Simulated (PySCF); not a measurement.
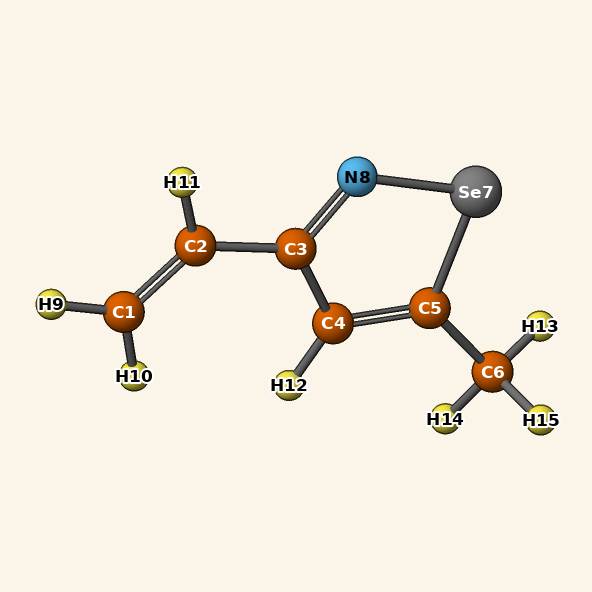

The questions are on ESP-fitted charges. The computed structure is the end point of a GFN2-xTB optimisation. No frequency run is at hand to confirm it as a minimum. Properties computed with PBE0/pcSseg-1, gas phase (PySCF 2.14.0).

**Which atom carries the highest charge (most positive or least negative)?**

C3 (0.31 e).

**And the lowest?**

C6 (−0.48 e).

List the ESP-fitted charges.

```tsv
atom	value (e)
C1	−0.44
C2	−0.10
C3	0.31
C4	−0.29
C5	0.04
C6	−0.48
Se7	0.20
N8	−0.45
H9	0.20
H10	0.17
H11	0.14
H12	0.20
H13	0.17
H14	0.16
H15	0.17
```

The geometry is semi-empirical. Around Se such bond lengths and angles can be off by a tenth of an ångström or more and by several degrees, and values that hang on the shape move with them.

Cost: the PBE0/pcSseg-1 NMR shielding run behind this (15 atoms in its input) took 52 s on one thread of Arm Neoverse N1, with a peak memory of 0.8 GiB. The host was shared with other jobs, which can slow a run.
